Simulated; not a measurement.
**Molecular dynamics of C (part 1 of 5)**

C (slab, 19 atoms in the cell), computed with DFT LDA, scalar-relativistic, plane waves, PAW, PAW set soft_1, spin-polarised.

It belongs to a series of runs on one base structure; here: dynamics from the start. Figures and captions count atoms from 1; the log counts them from 0 in places.

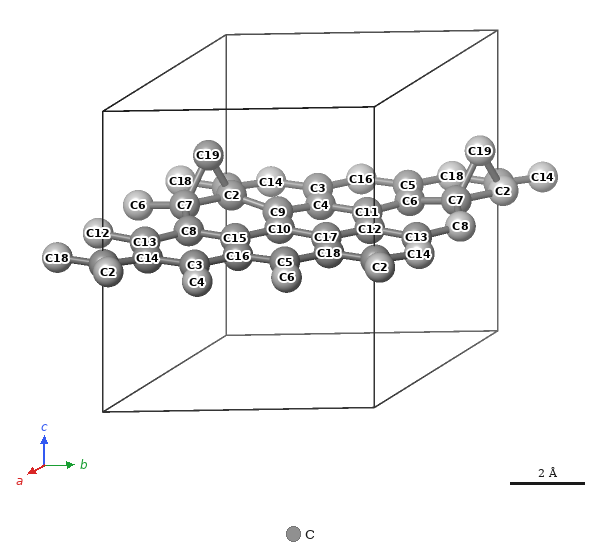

Figure 1. The input geometry (ball-and-stick view of the cell of the calculation, with the vacuum cut short, seen slightly off an axis; neighbours outside the cell are drawn fainter; atoms are numbered from 1 in the order of the input). Near neighbours in the crystal (not all of them lie inside the picture): C has 3 C at 1.40 to 1.46 Å; C has 4 C at 1.46 to 1.53 Å; C has 2 C at 1.50 Å.

**Input**
```yaml
accuracy: low
crystal:
  lattice:
    - [7.398, 0.0, 0.0]
    - [-3.699, 6.406856, 0.0]
    - [0.0, 0.0, 12.0]
  atoms:
    - { symbol: C, position: [-0.00590423, 0.00143099, 0.08218339] }
    - { symbol: C, position: [0.21741763, 0.11858515, 0.10403522] }
    - { symbol: C, position: [-0.00012857, 0.33782779, 0.07870673] }
    - { symbol: C, position: [0.22281245, 0.44888654, 0.07847772] }
    - { symbol: C, position: [0.00079632, 0.67040356, 0.08256158] }
    - { symbol: C, position: [0.22024454, 0.77658151, 0.08422369] }
    - { symbol: C, position: [0.33879866, 0.0011166, 0.10412588] }
    - { symbol: C, position: [0.56207936, 0.11788573, 0.08189248] }
    - { symbol: C, position: [0.33574272, 0.34293411, 0.08421127] }
    - { symbol: C, position: [0.55536124, 0.44893476, 0.08287236] }
    - { symbol: C, position: [0.33311799, 0.6705596, 0.07856904] }
    - { symbol: C, position: [0.55607012, 0.78132865, 0.07901163] }
    - { symbol: C, position: [0.66723323, 0.00441956, 0.07639935] }
    - { symbol: C, position: [0.88869775, 0.11466525, 0.07649464] }
    - { symbol: C, position: [0.66796063, 0.33723841, 0.0814634] }
    - { symbol: C, position: [0.8902075, 0.44798038, 0.07933167] }
    - { symbol: C, position: [0.6658435, 0.67134929, 0.07975751] }
    - { symbol: C, position: [0.88821225, 0.78207275, 0.08178813] }
    - { symbol: C, position: [0.2793302, 0.0615925, 0.21139372] }
magnetization:
  spin_polarized: true
basis:
  ecutwfc: 420.0
kpoints:
  mp_grid: { grid: [2, 2, 1] }
hamiltonian:
  xc: lda
  pseudopotentials: { kind: paw, paw: { folder: soft_1 } }
scf:
  occupations: { method: fermi_dirac, width: 0.05 }
  lower_state_search: "off"
md:
  timestep: 1
  n_steps: 40
  ensemble: nvt_nose_hoover
  temperature: 900.0
  initial_velocities: maxwell_boltzmann
  seed: 79562
  nose_hoover: { tau: 100.0, chain_length: 3 }
```

Run on 1 thread of Arm Neoverse V2, 24 GiB of memory available, shared host.

Launched with:
```bash
dft run input.yaml --threads 1 --pin off --max-ram 3072MiB --backend cpu --events-out ev --progress --plain --runs-dir out
```

**Log**
```
Warning: md: disabling space-group detection — thermal motion breaks the input geometry's symmetry, so no spatial operation reduces the k-mesh or symmetrises the density; time reversal is kept, so that k and −k are solved as one point where they differ and the mesh holds both, and exact exchange and, on two spinor components, a DFT+U term hold to it where the run has them: on two components no moment then forms, and a state that bears one, which a typed moment (crystal.atoms[].spin; refused beside efield: under a hybrid functional) reaches, can lie lower, under hf by electronvolts; crystal.symmetry.detect: false (a key that needs symmetry detection or time reversal refuses this as the deck is read) with time_reversal: false beside it drops time reversal too
Warning: [file] the record states the generating functional pbe (its physics header spells it `PBE`), which answers neither for hamiltonian.xc's functional nor for the lda family's — results may be inconsistent (PPs are generated against a specific XC)
Engine: dft, aarch64-unknown-linux-gnu
Pseudopotentials: kind: paw
Pseudopotential: C, paw, valence charge 4, recommended cutoff 420 eV (normal), [file]
Functional definition: SPW92
  exchange = slater_x
  correlation = pw_c
Crystal: 19 atoms, lattice volume = 568.775 Å³
Basis set: ecut = 420 eV, 11177 PW (Γ)
Bands: 57, of which v1, the nominal top of the filled ones, is band 38 counted from 1 (37 counted from 0)
Symmetry: 1 space group operations
k-points: 4
Non-local potential: C, projectors of the file, l = 0: 2, l = 1: 2, l = 2: 1
PAW form: soft (Blöchl's): semilocal exchange-correlation on the pseudo side does not see the compensation charge
PAW frozen core: C, regenerated for the run's functional, and the local potential with it (the file was generated under x = pbe(κ = 0.804, μ = 0.2195149727645171), c = pbe(β = 0.06672455060314922))
PAW one-centre angular grid: C, 110 points (default); XC on 64 Gauss nodes
Initial density: superposition of atomic densities (neutral atoms: chi_scale 0, normalization atom)
Initial wavefunctions: pseudopotential atomic-orbital guess
Functional: x = slater, c = lda
SCF iter   1: F=—  HF=-4620.926717 eV  |F-HF|=—  |Δ(HF+E_count)|=         —  Δρ=3.54e-2 (↑3.54e-2 ↓3.54e-2)  dr2=2.57e1  dr2_m=0.00e0  M=0.000 μB ∫|m|=0.000 μB  β_m=0.30  ethr=3.10e-3  ⟨swp⟩=13.8  Hψ=1673  notcnv=0  defer=20
preconditioner: auto → LDOS  [metal: Δε(μ)=0.025 eV  Ē_g=15.645 eV  σ=0.050 eV  W_gap=0.12  n_scr=66 (ndim 8)  ℏωp=13.6 eV  f_vac=0.630  D(μ)=4.94/eV (n_scr^D=22)]
spin=Collinear: LDOS preconditioning applied to the charge; magnetization (m = ρ↑ − ρ↓) channel mixes plain (no charge-response kernel on spin).
SCF iter   2: F=—  HF=-4614.124067 eV  |F-HF|=—  |Δ(HF+E_count)|=    6.80e0  Δρ=2.25e-2 (↑2.25e-2 ↓2.25e-2)  dr2=1.08e1  dr2_m=0.00e0  M=0.000 μB ∫|m|=0.000 μB  β_m=0.55  ethr=3.10e-3  ⟨swp⟩=2.2  Hψ=441  notcnv=0  defer=52
SCF iter   3: F=—  HF=-4607.964872 eV  |F-HF|=—  |Δ(HF+E_count)|=    6.16e0  Δρ=1.56e-2 (↑1.56e-2 ↓1.00e-2)  dr2=6.87e-1  dr2_m=6.76e-1  M=3.005 μB ∫|m|=3.005 μB  ethr=3.10e-3  ⟨swp⟩=3.5  Hψ=381  notcnv=0  defer=52
Mixer restart at iter 3: flushing history
SCF iter   4: F=—  HF=-4609.330900 eV  |F-HF|=—  |Δ(HF+E_count)|=         —  Δρ=8.15e-3 (↑8.15e-3 ↓7.04e-3)  dr2=1.24e0  dr2_m=8.71e-2  M=1.468 μB ∫|m|=1.508 μB  β_m=0.55  ethr=9.04e-4  ⟨swp⟩=5.2  Hψ=997  notcnv=0  defer=86
SCF iter   5: F=—  HF=-4609.284254 eV  |F-HF|=—  |Δ(HF+E_count)|=   4.66e-2  Δρ=4.29e-3 (↑4.28e-3 ↓4.29e-3)  dr2=4.87e-2  dr2_m=8.27e-2  M=1.155 μB ∫|m|=1.193 μB  β_m=0.58  ethr=9.04e-4  ⟨swp⟩=3.0  Hψ=648  notcnv=0  defer=98
SCF iter   6: F=—  HF=-4609.370274 eV  |F-HF|=—  |Δ(HF+E_count)|=   8.60e-2  Δρ=4.79e-3 (↑4.79e-3 ↓3.03e-3)  dr2=7.26e-2  dr2_m=7.15e-2  M=0.792 μB ∫|m|=0.846 μB  β_m=0.56  ethr=6.41e-5  ⟨swp⟩=2.2  Hψ=664  notcnv=0  defer=102
SCF iter   7: F=—  HF=-4609.440433 eV  |F-HF|=—  |Δ(HF+E_count)|=   7.02e-2  Δρ=1.67e-3 (↑1.67e-3 ↓1.12e-3)  dr2=2.78e-2  dr2_m=5.88e-3  M=0.398 μB ∫|m|=0.446 μB  β_m=0.65  ethr=6.41e-5  ⟨swp⟩=2.9  Hψ=733  notcnv=0  defer=102
SCF iter   8: F=—  HF=-4609.439973 eV  |F-HF|=—  |Δ(HF+E_count)|=   4.60e-4  Δρ=4.43e-4 (↑4.42e-4 ↓4.43e-4)  dr2=2.06e-3  dr2_m=5.95e-4  M=0.375 μB ∫|m|=0.407 μB  β_m=0.71  ethr=3.66e-5  ⟨swp⟩=2.6  Hψ=634  notcnv=0  defer=96
SCF iter   9: F=—  HF=-4609.440888 eV  |F-HF|=—  |Δ(HF+E_count)|=   9.15e-4  Δρ=1.91e-4 (↑1.82e-4 ↓1.91e-4)  dr2=4.86e-4  dr2_m=8.33e-5  M=0.342 μB ∫|m|=0.366 μB  β_m=0.73  ethr=2.71e-6  ⟨swp⟩=2.1  Hψ=698  notcnv=0  defer=96
SCF iter  10: F=—  HF=-4609.441020 eV  |F-HF|=—  |Δ(HF+E_count)|=   1.32e-4  Δρ=5.90e-5 (↑5.08e-5 ↓5.90e-5)  dr2=5.57e-5  dr2_m=6.42e-6  M=0.332 μB ∫|m|=0.352 μB  β_m=0.71  ethr=6.39e-7  ⟨swp⟩=2.0  Hψ=665  notcnv=0  defer=96
SCF iter  11: F=—  HF=-4609.441080 eV  |F-HF|=—  |Δ(HF+E_count)|=   6.00e-5  Δρ=2.93e-5 (↑2.93e-5 ↓1.75e-5)  dr2=6.28e-6  dr2_m=2.21e-6  M=0.332 μB ∫|m|=0.351 μB  β_m=0.79  ethr=7.32e-8  ⟨swp⟩=2.0  Hψ=627  notcnv=0  defer=96
SCF iter  12: F=—  HF=-4609.441085 eV  |F-HF|=—  |Δ(HF+E_count)|=   5.24e-6  Δρ=6.57e-6 (↑4.83e-6 ↓6.57e-6)  dr2=4.41e-7  dr2_m=1.02e-7  M=0.332 μB ∫|m|=0.352 μB  β_m=0.83  ethr=8.26e-9  ⟨swp⟩=2.1  Hψ=645  notcnv=0  defer=96
iter 13 did not close the SCF: its close was put off for the exchange–correlation potential of the local minority spin (scf_convergence_deferred on its scf_iter line)
SCF iter  13: F=-4609.441085 eV  HF=-4609.441085 eV  |F-HF|=2.19e-9  |Δ(HF+E_count)|=   2.71e-7  Δρ=2.46e-6 (↑2.46e-6 ↓1.50e-6)  dr2=3.19e-8  dr2_m=1.66e-8  M=0.332 μB ∫|m|=0.352 μB  β_m=0.90  ethr=1.32e-10  ⟨swp⟩=4.0  Hψ=1403  notcnv=0
iter 14 did not close the SCF: its close was put off for a magnetic moment that had not settled (scf_convergence_deferred on its scf_iter line)
SCF iter  14: F=-4609.441085 eV  HF=-4609.441085 eV  |F-HF|=8.97e-9  |Δ(HF+E_count)|=   1.74e-8  Δρ=1.13e-6 (↑1.13e-6 ↓6.53e-7)  dr2=1.43e-8  dr2_m=2.39e-9  M=0.332 μB ∫|m|=0.352 μB  β_m=0.84  ethr=4.19e-11  ⟨swp⟩=2.0  Hψ=1388  notcnv=0
iter 15 did not close the SCF: its close was put off for a magnetic moment that had not settled (scf_convergence_deferred on its scf_iter line)
SCF iter  15: F=-4609.441085 eV  HF=-4609.441085 eV  |F-HF|=1.08e-9  |Δ(HF+E_count)|=  3.05e-10  Δρ=3.36e-7 (↑3.36e-7 ↓2.00e-7)  dr2=1.68e-9  dr2_m=1.59e-10  M=0.332 μB ∫|m|=0.352 μB  β_m=0.77  ethr=1.88e-11  ⟨swp⟩=1.5  Hψ=1169  notcnv=0
SCF iter  16: F=-4609.441085 eV  HF=-4609.441085 eV  |F-HF|=0.00e0  |Δ(HF+E_count)|=  3.00e-11  Δρ=1.11e-7 (↑1.01e-7 ↓1.11e-7)  dr2=9.73e-11  dr2_m=4.26e-11  M=0.332 μB ∫|m|=0.352 μB  ethr=2.21e-12  ⟨swp⟩=1.0  Hψ=1101  notcnv=0
SCF 1 converged in 16 iterations: F = -4609.441085 eV  dr2 = 9.73e-11
  greatest PAW one-centre occupation: 0.728 electrons in one spin orbital (limit 2), on the C atom at site 18 (counted from 0), in its partial waves of l = 0
md step     0: t =     0.00 fs  T =   900.0 K  F+E_penalty+E_count = -4609.44108523 eV  E_kin = 2.094012 eV  conserved = -4607.34707325 eV  (16 SCF iters)
Initial density: handed on by an earlier stage of this run
Initial wavefunctions: those handed on with the density
iter 1 solved again at ethr=7.21e-5 eV; its pass at ethr=3.10e-3 eV (dr2=5.48e-2 eV) is discarded
SCF iter   1: F=—  HF=-4609.402343 eV  |F-HF|=—  |Δ(HF+E_count)|=         —  Δρ=1.62e-3 (↑1.62e-3 ↓1.61e-3)  dr2=5.31e-2  dr2_m=3.92e-4  M=0.356 μB ∫|m|=0.376 μB  β_m=0.30  ethr=7.21e-5  ⟨swp⟩=5.0  Hψ=1943  notcnv=0  defer=2
preconditioner: auto → LDOS  [metal: Δε(μ)=0.099 eV  Ē_g=14.068 eV  σ=0.050 eV  W_gap=0.42  n_scr=66 (ndim 8)  ℏωp=13.6 eV  f_vac=0.660  D(μ)=5.09/eV (n_scr^D=22)]
spin=Collinear: LDOS preconditioning applied to the charge; magnetization (m = ρ↑ − ρ↓) channel mixes plain (no charge-response kernel on spin).
SCF iter   2: F=—  HF=-4609.392400 eV  |F-HF|=—  |Δ(HF+E_count)|=   9.94e-3  Δρ=9.78e-4 (↑9.78e-4 ↓9.45e-4)  dr2=1.99e-2  dr2_m=1.49e-4  M=0.353 μB ∫|m|=0.373 μB  β_m=0.47  ethr=6.99e-5  ⟨swp⟩=2.0  Hψ=548  notcnv=0  defer=2
SCF iter   3: F=—  HF=-4609.388841 eV  |F-HF|=—  |Δ(HF+E_count)|=   3.56e-3  Δρ=2.93e-4 (↑2.42e-4 ↓2.93e-4)  dr2=2.07e-3  dr2_m=8.27e-6  M=0.344 μB ∫|m|=0.365 μB  β_m=0.54  ethr=2.61e-5  ⟨swp⟩=2.0  Hψ=651  notcnv=0  defer=2
SCF iter   4: F=—  HF=-4609.388881 eV  |F-HF|=—  |Δ(HF+E_count)|=   3.96e-5  Δρ=1.97e-4 (↑9.37e-5 ↓1.97e-4)  dr2=6.95e-4  dr2_m=2.35e-5  M=0.336 μB ∫|m|=0.358 μB  β_m=0.59  ethr=2.73e-6  ⟨swp⟩=2.8  Hψ=703  notcnv=0  defer=2
SCF iter   5: F=—  HF=-4609.388991 eV  |F-HF|=—  |Δ(HF+E_count)|=   1.10e-4  Δρ=1.28e-4 (↑1.04e-4 ↓1.28e-4)  dr2=1.68e-5  dr2_m=6.54e-5  M=0.321 μB ∫|m|=0.343 μB  β_m=0.79  ethr=9.15e-7  ⟨swp⟩=2.0  Hψ=482  notcnv=0  defer=2
SCF iter   6: F=—  HF=-4609.389172 eV  |F-HF|=—  |Δ(HF+E_count)|=   1.81e-4  Δρ=1.64e-4 (↑1.64e-4 ↓7.17e-5)  dr2=1.62e-4  dr2_m=6.57e-5  M=0.307 μB ∫|m|=0.328 μB  β_m=0.79  ethr=2.21e-8  ⟨swp⟩=2.5  Hψ=772  notcnv=0  defer=2
SCF iter   7: F=—  HF=-4609.389234 eV  |F-HF|=—  |Δ(HF+E_count)|=   6.18e-5  Δρ=1.42e-4 (↑1.42e-4 ↓4.88e-5)  dr2=2.37e-4  dr2_m=2.91e-5  M=0.296 μB ∫|m|=0.316 μB  β_m=0.90  ethr=2.21e-8  ⟨swp⟩=2.6  Hψ=923  notcnv=0  defer=2
SCF iter   8: F=—  HF=-4609.389231 eV  |F-HF|=—  |Δ(HF+E_count)|=   3.01e-6  Δρ=4.66e-5 (↑4.66e-5 ↓3.75e-5)  dr2=5.20e-5  dr2_m=9.20e-7  M=0.292 μB ∫|m|=0.312 μB  β_m=0.77  ethr=2.21e-8  ⟨swp⟩=3.2  Hψ=955  notcnv=0  defer=2
SCF iter   9: F=—  HF=-4609.389224 eV  |F-HF|=—  |Δ(HF+E_count)|=   6.33e-6  Δρ=8.53e-6 (↑8.53e-6 ↓8.48e-6)  dr2=1.69e-6  dr2_m=6.37e-8  M=0.294 μB ∫|m|=0.313 μB  β_m=0.79  ethr=2.21e-8  ⟨swp⟩=2.0  Hψ=743  notcnv=0  defer=2
[...]
md step     1: t =     1.00 fs  T =   878.0 K  F+E_penalty+E_count = -4609.38922553 eV  E_kin = 2.042816 eV  conserved = -4607.34641093 eV  (15 SCF iters)
[... from here on the SCF iterations and repeated set-up lines of each step are left out, up to the last step ...]
md step     2: t =     2.00 fs  T =   817.7 K  F+E_penalty+E_count = -4609.24694251 eV  E_kin = 1.902446 eV  conserved = -4607.34451014 eV  (15 SCF iters)
md step     3: t =     3.00 fs  T =   731.6 K  F+E_penalty+E_count = -4609.04411013 eV  E_kin = 1.702304 eV  conserved = -4607.34186514 eV  (15 SCF iters)
md step     4: t =     4.00 fs  T =   637.4 K  F+E_penalty+E_count = -4608.82216197 eV  E_kin = 1.483141 eV  conserved = -4607.33917963 eV  (14 SCF iters)
md step     5: t =     5.00 fs  T =   552.9 K  F+E_penalty+E_count = -4608.62314776 eV  E_kin = 1.286323 eV  conserved = -4607.33715013 eV  (14 SCF iters)
md step     6: t =     6.00 fs  T =   491.4 K  F+E_penalty+E_count = -4608.47893535 eV  E_kin = 1.143258 eV  conserved = -4607.33624135 eV  (14 SCF iters)
md step     7: t =     7.00 fs  T =   459.1 K  F+E_penalty+E_count = -4608.40391449 eV  E_kin = 1.068231 eV  conserved = -4607.33656504 eV  (14 SCF iters)
md step     8: t =     8.00 fs  T =   454.1 K  F+E_penalty+E_count = -4608.39317449 eV  E_kin = 1.056589 eV  conserved = -4607.33787702 eV  (15 SCF iters)
md step     9: t =     9.00 fs  T =   467.8 K  F+E_penalty+E_count = -4608.42620638 eV  E_kin = 1.088324 eV  conserved = -4607.33969396 eV  (15 SCF iters)
md step    10: t =    10.00 fs  T =   488.0 K  F+E_penalty+E_count = -4608.47440339 eV  E_kin = 1.135402 eV  conserved = -4607.34145851 eV  (15 SCF iters)
md step    11: t =    11.00 fs  T =   503.0 K  F+E_penalty+E_count = -4608.50978106 eV  E_kin = 1.170312 eV  conserved = -4607.34270273 eV  (14 SCF iters)
md step    12: t =    12.00 fs  T =   504.3 K  F+E_penalty+E_count = -4608.51238736 eV  E_kin = 1.173357 eV  conserved = -4607.34315809 eV  (14 SCF iters)
md step    13: t =    13.00 fs  T =   488.7 K  F+E_penalty+E_count = -4608.47462546 eV  E_kin = 1.136935 eV  conserved = -4607.34280119 eV  (14 SCF iters)
md step    14: t =    14.00 fs  T =   458.2 K  F+E_penalty+E_count = -4608.40178087 eV  E_kin = 1.066110 eV  conserved = -4607.34182129 eV  (15 SCF iters)
md step    15: t =    15.00 fs  T =   419.4 K  F+E_penalty+E_count = -4608.30922576 eV  E_kin = 0.975920 eV  conserved = -4607.34052239 eV  (15 SCF iters)
md step    16: t =    16.00 fs  T =   381.1 K  F+E_penalty+E_count = -4608.21764349 eV  E_kin = 0.886696 eV  conserved = -4607.33923630 eV  (14 SCF iters)
md step    17: t =    17.00 fs  T =   351.9 K  F+E_penalty+E_count = -4608.14757723 eV  E_kin = 0.818657 eV  conserved = -4607.33829071 eV  (14 SCF iters)
md step    18: t =    18.00 fs  T =   338.1 K  F+E_penalty+E_count = -4608.11410231 eV  E_kin = 0.786640 eV  conserved = -4607.33795053 eV  (14 SCF iters)
md step    19: t =    19.00 fs  T =   342.1 K  F+E_penalty+E_count = -4608.12266446 eV  E_kin = 0.796035 eV  conserved = -4607.33832057 eV  (14 SCF iters)
md step    20: t =    20.00 fs  T =   361.5 K  F+E_penalty+E_count = -4608.16741367 eV  E_kin = 0.841136 eV  conserved = -4607.33931759 eV  (18 SCF iters)
md step    21: t =    21.00 fs  T =   389.8 K  F+E_penalty+E_count = -4608.23295116 eV  E_kin = 0.906967 eV  conserved = -4607.34057109 eV  (8 SCF iters)
md step    22: t =    22.00 fs  T =   418.7 K  F+E_penalty+E_count = -4608.29944172 eV  E_kin = 0.974072 eV  conserved = -4607.34173144 eV  (8 SCF iters)
md step    23: t =    23.00 fs  T =   440.2 K  F+E_penalty+E_count = -4608.34838205 eV  E_kin = 1.024264 eV  conserved = -4607.34247587 eV  (8 SCF iters)
```

Cost: the LDA dynamics run behind this (19 atoms in its input) took 9.5 min on one thread of Arm Neoverse V2. The machine was shared, so the time is rough. The program was a development build.
